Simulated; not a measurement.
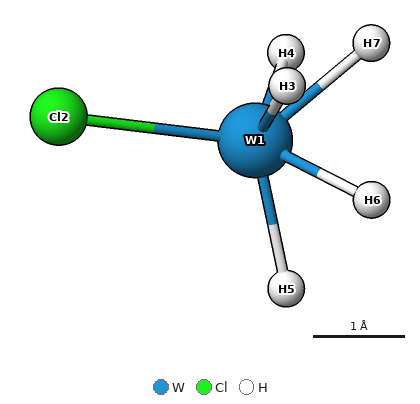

Fig. 1: The input geometry (ball-and-stick view, seen at a tilt; atoms are numbered from 1 in the order of the input). Sticks mark near contacts.

**Nudged elastic band of WH5Cl**

- system: WH5Cl
- method: RKS B3LYP-D4/def2-SVP

It belongs to a series of runs on one base structure; here: band between the two ends. Figures and captions count atoms from 1; the log counts them from 0 in places.

**Output**
```
Engine: dft, aarch64-unknown-linux-gnu
Functional definition: B3LYP
  parameter a0 = 0.2
  parameter ax = 0.72
  parameter ac = 0.81
  exchange = (1 - a0 - ax)*slater_x + ax*b88_x + a0*exact_x
  correlation = (1 - ac)*vwn_rpa_c + ac*lyp_c
803 factors; integrals over basis functions are off by at most 4.0e-4 eV
mean field evaluation 1: about -14424.7107 eV, gradient 2.0e1 eV
mean field evaluation 2: about -14424.4672 eV, gradient 2.4e1 eV
mean field evaluation 4: about -14425.8686 eV, gradient 3.9e0 eV
mean field evaluation 8: about -14425.9329 eV, gradient 1.4e-1 eV
mean field evaluation 16: about -14425.9329 eV, gradient 9.7e-6 eV
mean field -14425.93294229 eV, -530.1432573807 hartree, gradient 9.7e-6 eV, S^2 0.000000; 0 other end points of the search recorded, 0 dependent functions left out
the calculation of the forces begins
reference -14425.93321823 eV, -530.1432675211 hartree; 18, 18 occupied and 57, 57 virtual orbitals, 803 factors
802 factors; integrals over basis functions are off by at most 3.1e-4 eV
mean field evaluation 32: about -14424.5464 eV, gradient 7.3e-5 eV
mean field -14424.54643841 eV, -530.0923043029 hartree, gradient 7.3e-5 eV, S^2 0.000000; 0 other end points of the search recorded, 0 dependent functions left out
[... from here on the field's lines of each further geometry are left out, up to the last ...]
NEB iter   1: max|band force component| = 6.667e0 eV/Å  barrier→ = 6.7778 eV  barrier← = 5.3968 eV  Δτ_max = 0.1938 Å  (603 SCF iters)
NEB iter   2: max|band force component| = 4.343e0 eV/Å  barrier→ = 5.1088 eV  barrier← = 3.7278 eV  Δτ_max = 0.2000 Å  (215 SCF iters)
NEB iter   3: max|band force component| = 4.834e0 eV/Å  barrier→ = 4.1327 eV  barrier← = 2.7517 eV  Δτ_max = 0.1018 Å  (187 SCF iters)
NEB iter   4: max|band force component| = 3.702e0 eV/Å  barrier→ = 2.9662 eV  barrier← = 1.5851 eV  Δτ_max = 0.1017 Å  (178 SCF iters)
NEB iter   5: max|band force component| = 1.761e0 eV/Å  barrier→ = 2.0155 eV  barrier← = 0.6344 eV  Δτ_max = 0.2000 Å  (174 SCF iters)
NEB iter   6: max|band force component| = 1.694e0 eV/Å  barrier→ = 1.3811 eV  barrier← = 0.0000 eV  Δτ_max = 0.2000 Å  (179 SCF iters)
NEB iter   7: max|band force component| = 1.164e0 eV/Å  barrier→ = 1.3811 eV  barrier← = 0.0000 eV  Δτ_max = 0.2000 Å  (166 SCF iters)
NEB iter   8: max|band force component| = 6.984e-1 eV/Å  barrier→ = 1.3811 eV  barrier← = 0.0000 eV  Δτ_max = 0.0812 Å  (168 SCF iters)
NEB iter   9: max|band force component| = 2.758e-1 eV/Å  barrier→ = 0.7604 eV  barrier← = -0.6207 eV  CI = image 2  Δτ_max = 0.2000 Å  (166 SCF iters)
NEB iter  10: max|band force component| = 5.407e-1 eV/Å  barrier→ = 0.8482 eV  barrier← = -0.5329 eV  CI = image 2  Δτ_max = 0.0998 Å  (169 SCF iters)
NEB iter  11: max|band force component| = 3.020e-1 eV/Å  barrier→ = 0.8565 eV  barrier← = -0.5246 eV  CI = image 2  Δτ_max = 0.1935 Å  (168 SCF iters)
NEB iter  12: max|band force component| = 4.137e-1 eV/Å  barrier→ = 0.7789 eV  barrier← = -0.6021 eV  CI = image 5  Δτ_max = 0.2000 Å  (163 SCF iters)
NEB iter  13: max|band force component| = 9.686e-1 eV/Å  barrier→ = 1.0863 eV  barrier← = -0.2948 eV  CI = image 5  Δτ_max = 0.1003 Å  (173 SCF iters)
NEB iter  14: max|band force component| = 6.988e-1 eV/Å  barrier→ = 1.0938 eV  barrier← = -0.2873 eV  CI = image 5  Δτ_max = 0.2000 Å  (160 SCF iters)
NEB iter  15: max|band force component| = 6.414e-1 eV/Å  barrier→ = 1.2957 eV  barrier← = -0.0853 eV  CI = image 5  Δτ_max = 0.1644 Å  (167 SCF iters)
NEB iter  16: max|band force component| = 3.950e-1 eV/Å  barrier→ = 1.3512 eV  barrier← = -0.0299 eV  CI = image 5  Δτ_max = 0.2000 Å  (160 SCF iters)
NEB iter  17: max|band force component| = 5.237e-1 eV/Å  barrier→ = 1.3729 eV  barrier← = -0.0081 eV  CI = image 5  Δτ_max = 0.1005 Å  (165 SCF iters)
NEB iter  18: max|band force component| = 3.524e-1 eV/Å  barrier→ = 1.3786 eV  barrier← = -0.0025 eV  CI = image 5  Δτ_max = 0.1025 Å  (167 SCF iters)
NEB iter  19: max|band force component| = 5.278e-1 eV/Å  barrier→ = 1.3802 eV  barrier← = -0.0009 eV  CI = image 5  Δτ_max = 0.1018 Å  (162 SCF iters)
NEB iter  20: max|band force component| = 5.846e-1 eV/Å  barrier→ = 1.3807 eV  barrier← = -0.0004 eV  CI = image 5  Δτ_max = 0.1005 Å  (162 SCF iters)
NEB iter  21: max|band force component| = 4.666e-1 eV/Å  barrier→ = 1.3809 eV  barrier← = -0.0002 eV  CI = image 5  Δτ_max = 0.1008 Å  (155 SCF iters)
NEB iter  22: max|band force component| = 3.965e-1 eV/Å  barrier→ = 1.3810 eV  barrier← = -0.0001 eV  CI = image 5  Δτ_max = 0.0982 Å  (153 SCF iters)
NEB iter  23: max|band force component| = 5.205e-1 eV/Å  barrier→ = 1.3810 eV  barrier← = -0.0001 eV  CI = image 5  Δτ_max = 0.0503 Å  (162 SCF iters)
NEB iter  24: max|band force component| = 2.535e-1 eV/Å  barrier→ = 1.3809 eV  barrier← = -0.0002 eV  CI = image 5  Δτ_max = 0.1015 Å  (167 SCF iters)
NEB iter  25: max|band force component| = 2.860e-1 eV/Å  barrier→ = 1.3807 eV  barrier← = -0.0004 eV  CI = image 5  Δτ_max = 0.0294 Å  (164 SCF iters)
NEB iter  26: max|band force component| = 1.712e-1 eV/Å  barrier→ = 1.3805 eV  barrier← = -0.0005 eV  CI = image 5  Δτ_max = 0.0265 Å  (162 SCF iters)
NEB iter  27: max|band force component| = 4.058e-2 eV/Å  barrier→ = 1.3806 eV  barrier← = -0.0005 eV  CI = image 5  Δτ_max = 0.0088 Å  (153 SCF iters)
the calculation of the forces begins
reference -14425.73078622 eV, -530.1358282821 hartree; 18, 18 occupied and 57, 57 virtual orbitals, 803 factors
802 factors; integrals over basis functions are off by at most 3.1e-4 eV
mean field evaluation 1248: about -14424.5575 eV, gradient 3.6e-1 eV
mean field -14424.54674286 eV, -530.0923154913 hartree, gradient 1.3e-5 eV, S^2 0.000000; 1 other end points of the search recorded, 0 dependent functions left out
the calculation of the forces begins
reference -14424.54702228 eV, -530.0923257595 hartree; 18, 18 occupied and 57, 57 virtual orbitals, 802 factors
NEB iter  28: max|band force component| = 1.556e-2 eV/Å  barrier→ = 1.3808 eV  barrier← = -0.0003 eV  CI = image 5  Δτ_max = 0.0000 Å  (286 SCF iters)
```

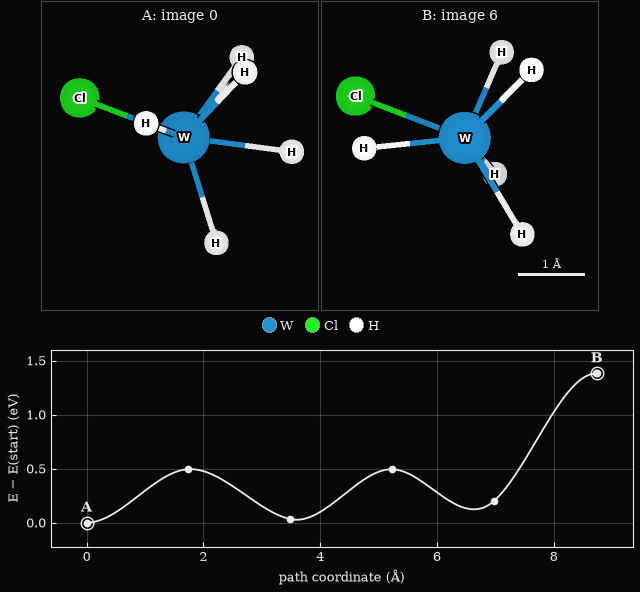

Fig. 2: Images of the last band (counted from 0; ball-and-stick, seen at a tilt) above the energy along the path; the line is a cubic interpolation that uses the forces. No image lies above both ends; the end is 1.381 eV above the start. The path is 8.74 Å long. The band converged in 28 iterations.

```
Total energy: -14424.79128707 eV, -530.1013023252 hartree
Atom 0 at    -0.076642     0.157180    -0.006268 Å, force    -0.002427     0.001607    -0.002433 eV/Å
Atom 1 at     0.361816    -0.927266     2.083557 Å, force     0.004141    -0.009558     0.014482 eV/Å
Atom 2 at     1.447955     0.589566     0.517200 Å, force    -0.002003     0.015778     0.010262 eV/Å
Atom 3 at     0.379924     1.741697    -0.473060 Å, force     0.003242    -0.005427    -0.011737 eV/Å
Atom 4 at    -1.507088     0.165187     0.911231 Å, force     0.002374    -0.000094     0.002675 eV/Å
Atom 5 at     0.927988    -1.148551    -0.275020 Å, force    -0.009297    -0.007291    -0.009059 eV/Å
Atom 6 at    -0.312654    -0.577812    -1.536340 Å, force     0.003969     0.004984    -0.004190 eV/Å
Dipole moment:    -0.245306     0.256118    -0.401042 e Å
this run last wrote the band of iteration 28 to [file]
```

**The last band as extended XYZ (Å, eV, eV/Å)**
```
7
Properties=species:S:1:pos:R:3:forces:R:3 image=0 energy=-14426.17178
W     0.0024    0.1646    0.3748    0.0174  -0.0091  -0.0034
Cl    0.9245    0.2800    2.4579   -0.0052  -0.0033  -0.0168
H     1.3460   -0.7414    0.0171   -0.0140   0.0084   0.0019
H    -0.1385    1.7153   -0.3128   -0.0056   0.0074   0.0047
H    -1.5120   -0.6112    0.4227   -0.0071   0.0033   0.0056
H    -0.1571   -1.1767   -0.6251    0.0057  -0.0065   0.0057
H     0.7559    0.3694   -1.1133    0.0088  -0.0003   0.0024
7
Properties=species:S:1:pos:R:3:forces:R:3 image=1 energy=-14425.67681
W    -0.0986    0.2998    0.5139   -0.0013   0.0041   0.0009
Cl    0.8510   -0.2533    2.5365    0.0071  -0.0020  -0.0015
H     1.3499    0.0186   -0.2293    0.0011  -0.0083   0.0111
H     0.4461    1.6305   -0.3933   -0.0122   0.0062  -0.0037
H    -1.5076   -0.4497   -0.0783    0.0006  -0.0012   0.0054
H     0.2651   -1.2335    0.0114   -0.0129   0.0069  -0.0087
H    -0.0848   -0.0124   -1.1397    0.0176  -0.0058  -0.0035
7
Properties=species:S:1:pos:R:3:forces:R:3 image=2 energy=-14426.13852
W     0.0626   -0.1576    0.3616    0.0142  -0.1352  -0.0086
Cl    0.3390    0.1218    2.6009    0.0062   0.1137   0.0076
H     1.2617   -0.1466   -0.8239   -0.0020   0.0286   0.0099
H     0.9336    1.2343    0.0549   -0.0888  -0.0686   0.0689
H    -1.5736   -0.3173   -0.0872    0.0024   0.1259   0.0071
H     0.6697   -1.6756   -0.0811    0.0723  -0.0622  -0.0809
H    -0.4716    0.9411   -0.8039   -0.0043  -0.0022  -0.0040
7
Properties=species:S:1:pos:R:3:forces:R:3 image=3 energy=-14425.67756
W    -0.0974   -0.3546    0.4602    0.0007   0.0016  -0.0010
Cl    0.8260   -0.0983    2.5534    0.0006  -0.0033  -0.0015
H     1.3599    0.0670   -0.1947    0.0000   0.0040   0.0041
H     0.2315    1.2430    0.1920   -0.0039   0.0008  -0.0035
H    -1.5074    0.4660   -0.0239    0.0005   0.0023   0.0041
H     0.4644   -1.5251   -0.6389   -0.0027   0.0010  -0.0002
H    -0.0557    0.2020   -1.1269    0.0047  -0.0064  -0.0020
7
Properties=species:S:1:pos:R:3:forces:R:3 image=4 energy=-14425.97054
W    -0.0004   -0.1502    0.3023    0.0324  -0.1775   0.1742
Cl    0.8035   -0.7905    2.3290    0.2118   0.0939   0.1306
H     1.3455    0.8386    0.2871   -0.0502   0.0237  -0.1534
H    -0.0810    1.3482   -0.4976   -0.1861  -0.1971   0.1236
H    -1.5444    0.4957    0.6273   -0.0191   0.1472  -0.2248
H     0.1357   -1.6038   -0.5316   -0.3560  -0.2055  -0.1769
H     0.5626   -0.1381   -1.2952    0.3673   0.3152   0.1268
7
Properties=species:S:1:pos:R:3:forces:R:3 image=5 energy=-14424.79101
W    -0.0766    0.1572   -0.0063   -0.0024   0.0016  -0.0024
Cl    0.3618   -0.9273    2.0836    0.0041  -0.0096   0.0145
H     1.4480    0.5896    0.5172   -0.0020   0.0158   0.0103
H     0.3799    1.7417   -0.4731    0.0032  -0.0054  -0.0117
H    -1.5071    0.1652    0.9112    0.0024  -0.0001   0.0027
H     0.9280   -1.1486   -0.2750   -0.0093  -0.0073  -0.0091
H    -0.3127   -0.5778   -1.5363    0.0040   0.0050  -0.0042
7
Properties=species:S:1:pos:R:3:forces:R:3 image=6 energy=-14424.79071
W    -0.0853    0.1550   -0.0017    0.0136  -0.0047  -0.0003
Cl    0.4214   -0.9340    2.0728    0.0063  -0.0036   0.0038
H     1.4448    0.6084    0.4875   -0.0087   0.0096   0.0027
H     0.3271    1.7529   -0.4647    0.0017  -0.0046  -0.0008
H    -1.4892    0.1232    0.9537   -0.0046   0.0037  -0.0001
H     0.9469   -1.1226   -0.2997   -0.0113  -0.0012  -0.0037
H    -0.3444   -0.5829   -1.5265    0.0029   0.0009  -0.0017
```

The run was set up as follows.

**The input**
```yaml
crystal:
  periodic: [false, false, false]
  atoms:
    - { symbol: W, position_ang: [0.002392, 0.16462, 0.374757] }
    - { symbol: Cl, position_ang: [0.924514, 0.280003, 2.457918] }
    - { symbol: H, position_ang: [1.346049, -0.741433, 0.017095] }
    - { symbol: H, position_ang: [-0.138487, 1.715336, -0.31277] }
    - { symbol: H, position_ang: [-1.511982, -0.611178, 0.422749] }
    - { symbol: H, position_ang: [-0.157054, -1.176713, -0.62512] }
    - { symbol: H, position_ang: [0.755867, 0.369366, -1.113329] }
basis:
  gaussian: { orbitals: def2-SVP }
hamiltonian:
  xc: b3lyp
  dispersion: d4
neb:
  order_check: false
  images: 5
  f_tol: 0.03
  max_iterations: 60
  final_atoms:
    - { symbol: W, position_ang: [-0.08527091, 0.15498718, -0.00173666] }
    - { symbol: Cl, position_ang: [0.42140262, -0.93398889, 2.0727713] }
    - { symbol: H, position_ang: [1.4448215, 0.60843825, 0.48752721] }
    - { symbol: H, position_ang: [0.32709439, 1.75288025, -0.46474447] }
    - { symbol: H, position_ang: [-1.48919778, 0.12317586, 0.95367025] }
    - { symbol: H, position_ang: [0.94685111, -1.12257328, -0.2996755] }
    - { symbol: H, position_ang: [-0.34440193, -0.58291835, -1.52651214] }
  initial_path:
    images:
      - { positions_ang: [[0.002392, 0.16462, 0.374757], [0.924514, 0.280003, 2.457918], [1.346049, -0.741433, 0.017095], [-0.138487, 1.715336, -0.31277], [-1.511982, -0.611178, 0.422749], [-0.157054, -1.176713, -0.62512], [0.755867, 0.369366, -1.113329]] }
      - { positions_ang: [[0.00324379, 0.11381577, 0.24837302], [0.96923196, 0.13258994, 2.42365309], [1.50040605, -0.50066922, 0.22855615], [-0.09715773, 1.71914261, -0.16483025], [-1.57941231, -0.40858247, 0.26390791], [-0.09657137, -1.35192241, -0.46335972], [0.52155861, 0.29562679, -1.3150002]] }
      - { positions_ang: [[0.00409557, 0.06301153, 0.12198903], [1.01394992, -0.01482313, 2.38938818], [1.65476309, -0.25990544, 0.44001731], [-0.05582846, 1.72294923, -0.0168905], [-1.64684261, -0.20598694, 0.10506682], [-0.03608873, -1.52713183, -0.30159943], [0.28725021, 0.22188759, -1.5166714]] }
      - { positions_ang: [[0.00494736, 0.0122073, -0.00439495], [1.05866789, -0.16223619, 2.35512327], [1.80912014, -0.01914167, 0.65147846], [-0.01449919, 1.72675584, 0.13104925], [-1.71427292, -0.00339142, -0.05377427], [0.0243939, -1.70234124, -0.13983915], [0.05294182, 0.14814838, -1.7183426]] }
      - { positions_ang: [[-0.0251254, 0.05980059, -0.00350885], [0.84624613, -0.41948709, 2.26100595], [1.68768726, 0.19005164, 0.59682804], [0.09936534, 1.73546398, -0.06754866], [-1.63924787, 0.03879767, 0.28204057], [0.33187964, -1.50908526, -0.19311793], [-0.0795061, -0.09554053, -1.65439911]] }
      - { positions_ang: [[-0.05519815, 0.10739388, -0.00262275], [0.63382437, -0.67673799, 2.16688862], [1.56625438, 0.39924494, 0.54217763], [0.21322986, 1.74417211, -0.26614657], [-1.56422283, 0.08098676, 0.61785541], [0.63936537, -1.31582927, -0.24639672], [-0.21195401, -0.33922944, -1.59045563]] }
      - { positions_ang: [[-0.08527091, 0.15498718, -0.00173666], [0.42140262, -0.93398889, 2.0727713], [1.4448215, 0.60843825, 0.48752721], [0.32709439, 1.75288025, -0.46474447], [-1.48919778, 0.12317586, 0.95367025], [0.94685111, -1.12257328, -0.2996755], [-0.34440193, -0.58291835, -1.52651214]] }
```

Launched with:
```bash
dft run input.yaml --threads 1 --pin off --max-ram 2048MiB --backend cpu --events-out ev --progress --plain --runs-dir out
```

**Results in brief**

- outcome: converged
- highest image above the start: 1.381 eV
- highest image above the end: 0.000 eV
- hardware: 1 thread of Arm Neoverse V1, 24 GiB of memory available, shared host
- wall time: 8.7 min
- peak memory: 0.15 GiB

Whether the highest image is a saddle point, and of what order, was not checked.
